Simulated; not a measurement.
Si19O15 (interface cell), 68 atoms, a = 7.68 Å, b = 7.68 Å, c = 19.87 Å, α = 101.81°, β = 89.90°, γ = 90.00°.

Theory: DFT PBE, scalar-relativistic, plane waves, PAW.

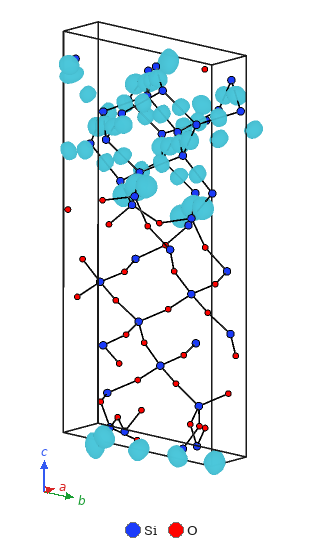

Si19O15 (interface cell). Isosurface of the ELF at 0.9 (cyan), seen at an oblique angle. Core shells and regions of very low density are left out. Sticks mark near contacts.

Core electrons are frozen (PAW), and the valence fields are smoothed inside the atomic spheres.

Where are the electrons localised?

Answer. At this value the surface marks out 46 regions between bonded Si–Si atoms (shared pairs), counted in one cell of 68 atoms. Regions shared between cells count once.

Values along the shortest contacts:
Si–O (1.61 Å): the ELF peaks at about 0.85 between the atoms; a polar covalent bond. Si–Si (2.31 Å): the ELF peaks at about 1 between the atoms, as expected for a covalent bond.

Does the calculation give a band gap?

Answer. It is gapped, with a Kohn–Sham gap of 1.1 eV on the k-point mesh (the band edges may lie off the mesh, which would make the gap smaller).

The PBE single point behind this (68 atoms in its input) needed 2.6 min of wall time on 8 threads of AMD EPYC 9R45 (Zen 5), with a peak memory of 8.3 GiB. The command was `dft run input.yaml --threads 8 --pin off --max-ram 32768MiB --backend cpu --events-out ev --progress --plain --runs-dir out`. The host was shared with other jobs. The program was a development build.
